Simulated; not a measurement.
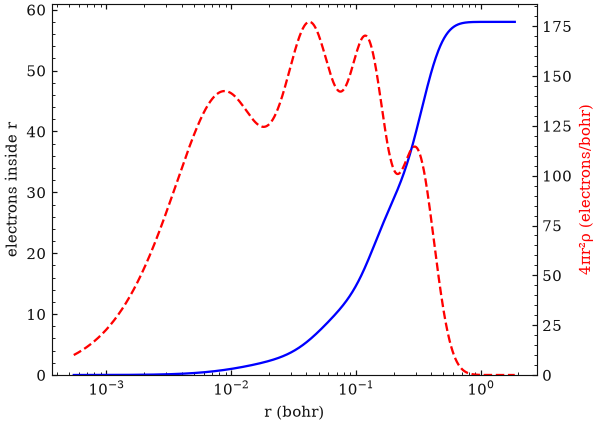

U³⁴⁺ (Z = 92, 58 electrons); electrons: [Kr] 4d10 4f12 (open shells shared over both j by 2j + 1). All numbers are computed, not measured: Dirac Kohn-Sham, PBE, spin-unpolarised, spherical densities, finite nucleus (the in-house radial solver).

The plot shows the number of electrons inside radius r (solid) and the radial density 4πr²ρ (dashed).

Read the plot.

The count levels off at 58 electrons. Half of them lie within 0.201 bohr, 90 % within 0.436 bohr and 99 % within 0.632 bohr. The radial density has minima at 0.0182, 0.0749 and 0.215 bohr, where the count stands at 2.1, 10.9 and 30.5; these part the shells that the density resolves.

Timing: the run behind this took 0.13 s of wall time on one thread (processor not recorded).
